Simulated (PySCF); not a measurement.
# TMS (C4H12Si): NMR shifts in solvents

Aim: compute the NMR shifts of TMS (C4H12Si) (`C[Si](C)(C)C`), and see what a dielectric continuum does where one was used.

Programs: PySCF 2.14.0, with density-fitted response routines of our own. Each step states its level of theory. These are calculated values for one molecule, in the gas phase or a continuum, unless marked as measured. Atoms are numbered from 0 throughout.

## (1) Starting geometry

17 atoms, charge 0, multiplicity 1; geometry from: GFN2-xTB.

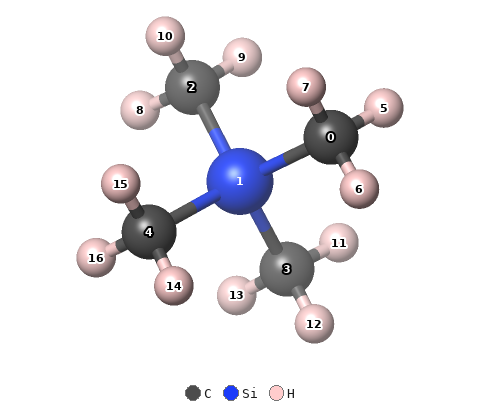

The starting geometry (carbon dark grey, silicon blue, hydrogen pink), atoms numbered.

## (2) Nuclear shieldings: wB97X-D/pcSseg-1 in dimethylsulfoxide

The job: settings as JSON, then the geometry in Å.

```
{"job": {"kind": "nmr", "xc": "wB97X-D", "basis": "pcSseg-1", "solvent": "dimethylsulfoxide", "pop": false}, "charge": 0, "multiplicity": 1}
C     -0.406572    -1.213421    -1.419378
Si    -0.001168    -0.000673    -0.001754
C      0.008130     1.785545    -0.675355
C     -1.319794    -0.154927     1.370252
C      1.716091    -0.415535     0.721562
H     -1.379676    -1.003559    -1.853159
H     -0.418731    -2.241638    -1.070248
H      0.327027    -1.147965    -2.217335
H      0.242457     2.501867     0.106393
H     -0.958122     2.057909    -1.089187
H      0.746490     1.907664    -1.462097
H     -2.312057     0.075313     0.994143
H     -1.350945    -1.160472     1.779082
H     -1.116988     0.525824     2.191677
H      1.746276    -1.426357     1.117085
H      2.493128    -0.336762    -0.032799
H      1.977455     0.259220     1.531210
```

Method: GIAO wB97X-D/pcSseg-1 NMR shielding, non-relativistic, IEF-PCM dimethylsulfoxide.

Run with:

```sh
$ OMP_NUM_THREADS=1 python probes_run.py task.json out
```

This one command runs all jobs of the session in turn.

Log:

```text
coarse grid: 13408 points
cycle   1  E = -449.0330833314  dE =  1.267e-01  |g| = 3.845e-01  |ddm| = 3.355e+00
cycle   2  E = -449.0550413722  dE = -2.196e-02  |g| = 2.665e-01  |ddm| = 4.702e-01
cycle   3  E = -449.0721035803  dE = -1.706e-02  |g| = 1.568e-02  |ddm| = 1.831e-01
cycle   4  E = -449.0722123181  dE = -1.087e-04  |g| = 1.317e-03  |ddm| = 4.074e-02
cycle   5  E = -449.0722134073  dE = -1.089e-06  |g| = 2.365e-04  |ddm| = 5.941e-03
final grid: 121224 points
cycle   6  E = -449.1064294901  dE = -1.825e-04  |g| = 3.745e-03  |ddm| = 3.518e-02
cycle   7  E = -449.1064329945  dE = -3.504e-06  |g| = 1.986e-03  |ddm| = 6.133e-03
cycle   8  E = -449.1064337992  dE = -8.046e-07  |g| = 4.534e-04  |ddm| = 1.580e-03
cycle   9  E = -449.1064338770  dE = -7.781e-08  |g| = 1.060e-04  |ddm| = 8.693e-04
cycle  10  E = -449.1064338805  dE = -3.496e-09  |g| = 2.252e-05  |ddm| = 1.805e-04
cycle  11  E = -449.1064338807  dE = -2.186e-10  |g| = 1.104e-05  |ddm| = 6.459e-05
converged SCF energy = -449.1064338807

GIAO shielding tensors (ppm)
atom      isotropic    diamagn.    paramagn.     s11        s22        s33       span
  0 C      188.024     255.485     -67.462    185.186    185.258    193.627      8.441
  1 Si     350.451     880.438    -529.986    350.148    350.419    350.788      0.640
  2 C      187.988     255.499     -67.512    185.120    185.224    193.619      8.499
  3 C      187.989     255.483     -67.494    185.138    185.191    193.637      8.498
  4 C      187.990     255.493     -67.503    185.112    185.224    193.635      8.523
  5 H       31.803      31.859      -0.056     27.498     29.202     38.709     11.211
  6 H       31.801      31.856      -0.055     27.493     29.195     38.715     11.222
  7 H       31.803      31.862      -0.059     27.500     29.204     38.706     11.205
  8 H       31.808      31.880      -0.072     27.506     29.210     38.708     11.202
  9 H       31.806      31.871      -0.065     27.507     29.201     38.710     11.203
 10 H       31.808      31.876      -0.068     27.507     29.206     38.711     11.205
 11 H       31.808      31.869      -0.061     27.504     29.200     38.720     11.216
 12 H       31.804      31.866      -0.061     27.502     29.197     38.713     11.212
 13 H       31.806      31.878      -0.072     27.508     29.212     38.697     11.189
 14 H       31.807      31.874      -0.068     27.509     29.199     38.712     11.204
 15 H       31.808      31.873      -0.066     27.504     29.203     38.716     11.213
 16 H       31.809      31.884      -0.075     27.509     29.213     38.705     11.196
```

Run time: 15 s. Hardware: 1 thread, shared host.

Shifts follow as δ = σ(reference) − σ, with reference shieldings (ppm) from runs at the same level and on the same kind of geometry: ¹H TMS 31.81, ¹³C TMS 188.0, ²⁹Si TMS 350.5. The references are single molecules in the same continuum. This molecule is itself the reference for ¹³C, ¹H, ²⁹Si, where its shift is zero by definition. Atoms listed in one row are averaged.

```tsv
atoms	environment	σ (ppm)	δ (ppm)
C0, C2, C3, C4	methyl carbon bonded to Si	188.0	0.0
H5, H6, H7, H8, H9 and 7 more	hydrogen on a methyl carbon bonded to Si	31.81	0.00
Si1	silicon bonded to 4 C	350.5	0.0
```

## (3) NMR shieldings: LC-wPBE/pcSseg-1 in dimethylsulfoxide

Same as in step 2 but for these lines:

```diff
@@ -1,2 +1,2 @@
-{"job": {"kind": "nmr", "xc": "wB97X-D", "basis": "pcSseg-1", "solvent": "dimethylsulfoxide", "pop": false}, "charge": 0, "multiplicity": 1}
+{"job": {"kind": "nmr", "xc": "LC-wPBE", "basis": "pcSseg-1", "solvent": "dimethylsulfoxide", "pop": false}, "charge": 0, "multiplicity": 1}
 C     -0.406572    -1.213421    -1.419378
```

Level: GIAO LC-wPBE/pcSseg-1 NMR shielding, non-relativistic, IEF-PCM dimethylsulfoxide.

Log:

```text
coarse grid: 13408 points
cycle   1  E = -448.9085930743  dE =  1.993e-01  |g| = 3.266e-01  |ddm| = 3.323e+00
cycle   2  E = -448.9314537531  dE = -2.286e-02  |g| = 1.759e-01  |ddm| = 3.903e-01
cycle   3  E = -448.9385456599  dE = -7.092e-03  |g| = 2.701e-02  |ddm| = 1.342e-01
cycle   4  E = -448.9388115685  dE = -2.659e-04  |g| = 1.915e-03  |ddm| = 5.595e-02
cycle   5  E = -448.9388136436  dE = -2.075e-06  |g| = 5.400e-04  |ddm| = 8.296e-03
final grid: 121224 points
cycle   6  E = -448.9782533459  dE = -4.490e-05  |g| = 5.738e-03  |ddm| = 2.092e-02
cycle   7  E = -448.9782570414  dE = -3.696e-06  |g| = 3.613e-03  |ddm| = 5.055e-03
cycle   8  E = -448.9782596250  dE = -2.584e-06  |g| = 1.721e-04  |ddm| = 2.128e-03
cycle   9  E = -448.9782596314  dE = -6.462e-09  |g| = 6.519e-05  |ddm| = 4.445e-04
cycle  10  E = -448.9782596326  dE = -1.130e-09  |g| = 1.055e-05  |ddm| = 1.072e-04
cycle  11  E = -448.9782596326  dE = -7.651e-11  |g| = 1.843e-06  |ddm| = 5.316e-05
converged SCF energy = -448.9782596326

GIAO shielding tensors (ppm)
atom      isotropic    diamagn.    paramagn.     s11        s22        s33       span
  0 C      191.946     255.799     -63.852    189.387    189.457    196.996      7.609
  1 Si     356.592     880.257    -523.665    356.278    356.569    356.928      0.650
  2 C      191.911     255.809     -63.898    189.325    189.424    196.985      7.660
  3 C      191.913     255.796     -63.883    189.343    189.394    197.001      7.658
  4 C      191.915     255.807     -63.892    189.319    189.422    197.003      7.684
  5 H       31.749      31.778      -0.029     27.284     29.058     38.905     11.620
  6 H       31.747      31.774      -0.027     27.279     29.051     38.910     11.631
  7 H       31.749      31.782      -0.033     27.286     29.061     38.900     11.613
  8 H       31.753      31.799      -0.045     27.291     29.066     38.903     11.612
  9 H       31.751      31.789      -0.038     27.292     29.057     38.905     11.612
 10 H       31.755      31.795      -0.040     27.294     29.063     38.906     11.612
 11 H       31.753      31.787      -0.034     27.290     29.056     38.915     11.625
 12 H       31.750      31.784      -0.034     27.288     29.054     38.908     11.620
 13 H       31.751      31.797      -0.045     27.294     29.068     38.892     11.599
 14 H       31.752      31.792      -0.040     27.294     29.055     38.907     11.613
 15 H       31.754      31.793      -0.039     27.290     29.060     38.911     11.621
 16 H       31.755      31.802      -0.048     27.295     29.069     38.900     11.605
```

Run time: 14 s. Hardware: 1 thread, shared host.

In short: δ C0 0.0, Si1 0.0, H5 0.00 ppm (means over like atoms).

## (4) NMR shieldings: HSE06/pcSseg-1 in dimethylsulfoxide

Same as in step 3 but for these lines:

```diff
@@ -1,2 +1,2 @@
-{"job": {"kind": "nmr", "xc": "LC-wPBE", "basis": "pcSseg-1", "solvent": "dimethylsulfoxide", "pop": false}, "charge": 0, "multiplicity": 1}
+{"job": {"kind": "nmr", "xc": "HSE06", "basis": "pcSseg-1", "solvent": "dimethylsulfoxide", "pop": false}, "charge": 0, "multiplicity": 1}
 C     -0.406572    -1.213421    -1.419378
```

With the program's defaults for keys left out, this is: GIAO HSE06/pcSseg-1 NMR shielding, non-relativistic, IEF-PCM dimethylsulfoxide.

Log:

```text
coarse grid: 13408 points
cycle   1  E = -448.7268072240  dE = -9.727e-03  |g| = 6.151e-01  |ddm| = 3.434e+00
cycle   2  E = -448.6970768000  dE =  2.973e-02  |g| = 6.950e-01  |ddm| = 1.039e+00
cycle   3  E = -448.8251873385  dE = -1.281e-01  |g| = 1.067e-02  |ddm| = 5.830e-01
cycle   4  E = -448.8252129858  dE = -2.565e-05  |g| = 5.607e-03  |ddm| = 1.919e-02
cycle   5  E = -448.8252206787  dE = -7.693e-06  |g| = 4.117e-04  |ddm| = 7.388e-03
final grid: 121224 points
cycle   6  E = -448.8590463657  dE = -3.258e-05  |g| = 7.393e-03  |ddm| = 2.248e-02
cycle   7  E = -448.8590413654  dE =  5.000e-06  |g| = 8.471e-03  |ddm| = 1.186e-02
cycle   8  E = -448.8590595481  dE = -1.818e-05  |g| = 2.062e-04  |ddm| = 6.385e-03
cycle   9  E = -448.8590595518  dE = -3.716e-09  |g| = 2.795e-05  |ddm| = 1.177e-04
cycle  10  E = -448.8590595519  dE = -1.382e-10  |g| = 6.573e-06  |ddm| = 2.234e-05
converged SCF energy = -448.8590595519

GIAO shielding tensors (ppm)
atom      isotropic    diamagn.    paramagn.     s11        s22        s33       span
  0 C      187.205     254.896     -67.691    183.995    184.076    193.545      9.550
  1 Si     346.157     880.652    -534.495    345.837    346.135    346.500      0.663
  2 C      187.171     254.908     -67.736    183.934    184.041    193.539      9.605
  3 C      187.174     254.894     -67.720    183.958    184.007    193.556      9.597
  4 C      187.175     254.903     -67.727    183.926    184.043    193.556      9.630
  5 H       31.689      31.673       0.017     27.391     29.086     38.592     11.201
  6 H       31.687      31.669       0.018     27.386     29.079     38.597     11.211
  7 H       31.690      31.677       0.013     27.393     29.089     38.587     11.194
  8 H       31.694      31.693       0.001     27.398     29.094     38.590     11.192
  9 H       31.692      31.684       0.008     27.399     29.085     38.592     11.193
 10 H       31.695      31.689       0.006     27.400     29.091     38.593     11.193
 11 H       31.694      31.682       0.012     27.396     29.084     38.602     11.206
 12 H       31.691      31.680       0.011     27.394     29.082     38.596     11.201
 13 H       31.692      31.691       0.001     27.400     29.096     38.579     11.179
 14 H       31.693      31.687       0.006     27.401     29.083     38.595     11.194
 15 H       31.694      31.687       0.007     27.396     29.088     38.598     11.201
 16 H       31.695      31.697      -0.001     27.402     29.097     38.588     11.186
```

Run time: 15 s. Hardware: 1 thread, shared host.

Key values: δ C0 0.0, Si1 0.0, H5 0.00 ppm (means over like atoms).

## (5) Shielding tensors: revPBE/pcSseg-1 in dimethylsulfoxide

Same as in step 4 but for these lines:

```diff
@@ -1,2 +1,2 @@
-{"job": {"kind": "nmr", "xc": "HSE06", "basis": "pcSseg-1", "solvent": "dimethylsulfoxide", "pop": false}, "charge": 0, "multiplicity": 1}
+{"job": {"kind": "nmr", "xc": "revPBE", "basis": "pcSseg-1", "solvent": "dimethylsulfoxide", "pop": false}, "charge": 0, "multiplicity": 1}
 C     -0.406572    -1.213421    -1.419378
```

With the program's defaults for keys left out, this is: GIAO revPBE/pcSseg-1 NMR shielding, non-relativistic, IEF-PCM dimethylsulfoxide.

Log:

```text
coarse grid: 13408 points
cycle   1  E = -448.8372371049  dE = -3.883e-02  |g| = 8.035e-01  |ddm| = 3.511e+00
cycle   2  E = -448.6460311939  dE =  1.912e-01  |g| = 1.141e+00  |ddm| = 1.712e+00
cycle   3  E = -449.0070297741  dE = -3.610e-01  |g| = 2.329e-02  |ddm| = 1.093e+00
cycle   4  E = -449.0071368065  dE = -1.070e-04  |g| = 1.423e-02  |ddm| = 4.508e-02
cycle   5  E = -449.0071969762  dE = -6.017e-05  |g| = 8.092e-04  |ddm| = 1.903e-02
cycle   6  E = -449.0071970178  dE = -4.156e-08  |g| = 2.830e-04  |ddm| = 7.601e-04
final grid: 121224 points
cycle   7  E = -449.0419940369  dE = -3.456e-05  |g| = 1.366e-02  |ddm| = 3.185e-02
cycle   8  E = -449.0419399494  dE =  5.409e-05  |g| = 1.979e-02  |ddm| = 2.753e-02
cycle   9  E = -449.0420414988  dE = -1.015e-04  |g| = 6.475e-04  |ddm| = 1.633e-02
cycle  10  E = -449.0420415320  dE = -3.322e-08  |g| = 1.071e-04  |ddm| = 4.698e-04
cycle  11  E = -449.0420415348  dE = -2.794e-09  |g| = 3.820e-05  |ddm| = 1.825e-04
cycle  12  E = -449.0420415352  dE = -3.863e-10  |g| = 1.297e-05  |ddm| = 4.553e-05
converged SCF energy = -449.0420415352

GIAO shielding tensors (ppm)
atom      isotropic    diamagn.    paramagn.     s11        s22        s33       span
  0 C      183.630     253.589     -69.958    180.227    180.312    190.353     10.125
  1 Si     336.190     881.431    -545.241    335.871    336.171    336.529      0.658
  2 C      183.598     253.600     -70.001    180.168    180.277    190.350     10.183
  3 C      183.603     253.585     -69.983    180.198    180.242    190.368     10.170
  4 C      183.602     253.593     -69.990    180.160    180.280    190.367     10.207
  5 H       31.741      31.699       0.042     27.679     29.264     38.280     10.600
  6 H       31.739      31.696       0.043     27.675     29.257     38.285     10.610
  7 H       31.741      31.703       0.039     27.682     29.267     38.275     10.593
  8 H       31.746      31.719       0.027     27.687     29.272     38.279     10.592
  9 H       31.744      31.710       0.034     27.688     29.263     38.280     10.592
 10 H       31.747      31.715       0.031     27.689     29.269     38.282     10.593
 11 H       31.746      31.708       0.038     27.685     29.262     38.290     10.605
 12 H       31.743      31.706       0.036     27.684     29.260     38.285     10.601
 13 H       31.743      31.716       0.027     27.689     29.273     38.268     10.579
 14 H       31.745      31.713       0.031     27.690     29.261     38.283     10.593
 15 H       31.746      31.713       0.033     27.686     29.265     38.286     10.600
 16 H       31.747      31.722       0.025     27.690     29.274     38.277     10.586
```

Run time: 10 s. Hardware: 1 thread, shared host.

Key values: δ C0 0.0, Si1 0.0, H5 0.00 ppm (means over like atoms).

## (6) Shielding tensors: OLYP/pcSseg-1 in dimethylsulfoxide

Same as in step 5 but for these lines:

```diff
@@ -1,2 +1,2 @@
-{"job": {"kind": "nmr", "xc": "revPBE", "basis": "pcSseg-1", "solvent": "dimethylsulfoxide", "pop": false}, "charge": 0, "multiplicity": 1}
+{"job": {"kind": "nmr", "xc": "OLYP", "basis": "pcSseg-1", "solvent": "dimethylsulfoxide", "pop": false}, "charge": 0, "multiplicity": 1}
 C     -0.406572    -1.213421    -1.419378
```

Level: GIAO OLYP/pcSseg-1 NMR shielding, non-relativistic, IEF-PCM dimethylsulfoxide.

Log:

```text
coarse grid: 13408 points
cycle   1  E = -448.8737505447  dE = -5.277e-02  |g| = 7.892e-01  |ddm| = 3.508e+00
cycle   2  E = -448.6829926536  dE =  1.908e-01  |g| = 1.126e+00  |ddm| = 1.836e+00
cycle   3  E = -449.0425135579  dE = -3.595e-01  |g| = 2.391e-02  |ddm| = 1.177e+00
cycle   4  E = -449.0426151948  dE = -1.016e-04  |g| = 1.577e-02  |ddm| = 5.056e-02
cycle   5  E = -449.0426909459  dE = -7.575e-05  |g| = 1.699e-03  |ddm| = 2.209e-02
cycle   6  E = -449.0426912684  dE = -3.225e-07  |g| = 3.632e-04  |ddm| = 1.836e-03
final grid: 121224 points
cycle   7  E = -449.0647484373  dE = -6.951e-05  |g| = 1.277e-02  |ddm| = 3.495e-02
cycle   8  E = -449.0647136405  dE =  3.480e-05  |g| = 1.636e-02  |ddm| = 2.660e-02
cycle   9  E = -449.0647839995  dE = -7.036e-05  |g| = 1.642e-03  |ddm| = 1.584e-02
cycle  10  E = -449.0647844010  dE = -4.015e-07  |g| = 1.635e-04  |ddm| = 1.093e-03
cycle  11  E = -449.0647844077  dE = -6.686e-09  |g| = 4.877e-05  |ddm| = 2.609e-04
cycle  12  E = -449.0647844083  dE = -6.619e-10  |g| = 1.537e-05  |ddm| = 6.141e-05
converged SCF energy = -449.0647844083

GIAO shielding tensors (ppm)
atom      isotropic    diamagn.    paramagn.     s11        s22        s33       span
  0 C      184.205     252.842     -68.637    180.709    180.794    191.111     10.403
  1 Si     344.316     881.182    -536.866    344.003    344.297    344.649      0.646
  2 C      184.174     252.854     -68.680    180.652    180.756    191.114     10.462
  3 C      184.179     252.839     -68.660    180.685    180.721    191.130     10.446
  4 C      184.177     252.846     -68.668    180.644    180.760    191.127     10.483
  5 H       31.719      31.639       0.080     27.701     29.247     38.210     10.509
  6 H       31.717      31.637       0.080     27.697     29.240     38.215     10.518
  7 H       31.720      31.644       0.076     27.703     29.250     38.206     10.502
  8 H       31.724      31.660       0.064     27.708     29.255     38.209     10.501
  9 H       31.722      31.651       0.071     27.709     29.246     38.210     10.501
 10 H       31.725      31.656       0.068     27.710     29.252     38.212     10.501
 11 H       31.724      31.649       0.075     27.707     29.245     38.220     10.513
 12 H       31.721      31.648       0.073     27.706     29.243     38.215     10.509
 13 H       31.721      31.657       0.064     27.710     29.256     38.198     10.488
 14 H       31.723      31.655       0.068     27.711     29.245     38.213     10.502
 15 H       31.724      31.654       0.070     27.707     29.248     38.216     10.509
 16 H       31.725      31.663       0.062     27.711     29.257     38.207     10.496
```

Run time: 10 s. Hardware: 1 thread, shared host.

Key values: δ C0 0.0, Si1 0.0, H5 0.00 ppm (means over like atoms).

## (7) NMR shieldings: HCTH407/pcSseg-1 in dimethylsulfoxide

Same as in step 6 but for these lines:

```diff
@@ -1,2 +1,2 @@
-{"job": {"kind": "nmr", "xc": "OLYP", "basis": "pcSseg-1", "solvent": "dimethylsulfoxide", "pop": false}, "charge": 0, "multiplicity": 1}
+{"job": {"kind": "nmr", "xc": "HCTH407", "basis": "pcSseg-1", "solvent": "dimethylsulfoxide", "pop": false}, "charge": 0, "multiplicity": 1}
 C     -0.406572    -1.213421    -1.419378
```

With the program's defaults for keys left out, this is: GIAO HCTH407/pcSseg-1 NMR shielding, non-relativistic, IEF-PCM dimethylsulfoxide.

Log:

```text
coarse grid: 13408 points
cycle   1  E = -449.0118739980  dE = -6.171e-02  |g| = 7.954e-01  |ddm| = 3.515e+00
cycle   2  E = -448.8374570516  dE =  1.744e-01  |g| = 1.107e+00  |ddm| = 1.704e+00
cycle   3  E = -449.1839151506  dE = -3.465e-01  |g| = 2.420e-02  |ddm| = 1.073e+00
cycle   4  E = -449.1840346100  dE = -1.195e-04  |g| = 1.438e-02  |ddm| = 5.182e-02
cycle   5  E = -449.1840981503  dE = -6.354e-05  |g| = 2.078e-03  |ddm| = 2.067e-02
cycle   6  E = -449.1840986234  dE = -4.731e-07  |g| = 3.035e-04  |ddm| = 2.343e-03
final grid: 121224 points
cycle   7  E = -449.2074479444  dE = -8.888e-05  |g| = 8.306e-03  |ddm| = 3.825e-02
cycle   8  E = -449.2074335463  dE =  1.440e-05  |g| = 1.075e-02  |ddm| = 1.767e-02
cycle   9  E = -449.2074641340  dE = -3.059e-05  |g| = 1.009e-03  |ddm| = 9.882e-03
cycle  10  E = -449.2074642706  dE = -1.366e-07  |g| = 1.145e-04  |ddm| = 6.642e-04
cycle  11  E = -449.2074642730  dE = -2.446e-09  |g| = 4.881e-05  |ddm| = 1.686e-04
cycle  12  E = -449.2074642737  dE = -6.848e-10  |g| = 1.033e-05  |ddm| = 5.996e-05
converged SCF energy = -449.2074642737

GIAO shielding tensors (ppm)
atom      isotropic    diamagn.    paramagn.     s11        s22        s33       span
  0 C      184.545     253.147     -68.602    180.867    180.952    191.817     10.950
  1 Si     343.174     881.571    -538.398    342.864    343.151    343.506      0.642
  2 C      184.511     253.160     -68.649    180.804    180.912    191.817     11.013
  3 C      184.516     253.143     -68.627    180.837    180.877    191.835     10.998
  4 C      184.514     253.151     -68.637    180.796    180.916    191.831     11.035
  5 H       31.646      31.595       0.051     27.606     29.157     38.177     10.571
  6 H       31.645      31.592       0.052     27.602     29.150     38.182     10.580
  7 H       31.647      31.599       0.048     27.609     29.159     38.173     10.564
  8 H       31.651      31.617       0.035     27.614     29.164     38.176     10.562
  9 H       31.649      31.607       0.042     27.615     29.155     38.177     10.562
 10 H       31.652      31.612       0.040     27.616     29.161     38.179     10.563
 11 H       31.651      31.604       0.047     27.612     29.154     38.187     10.575
 12 H       31.649      31.603       0.045     27.611     29.153     38.182     10.571
 13 H       31.649      31.613       0.036     27.615     29.166     38.165     10.549
 14 H       31.650      31.610       0.040     27.617     29.154     38.180     10.563
 15 H       31.651      31.609       0.042     27.613     29.158     38.183     10.570
 16 H       31.652      31.619       0.033     27.617     29.167     38.173     10.556
```

It took 10 s on 1 thread, shared host.

Key values: δ C0 0.0, Si1 0.0, H5 0.00 ppm (means over like atoms).

(Continued in part 2 of 2.)
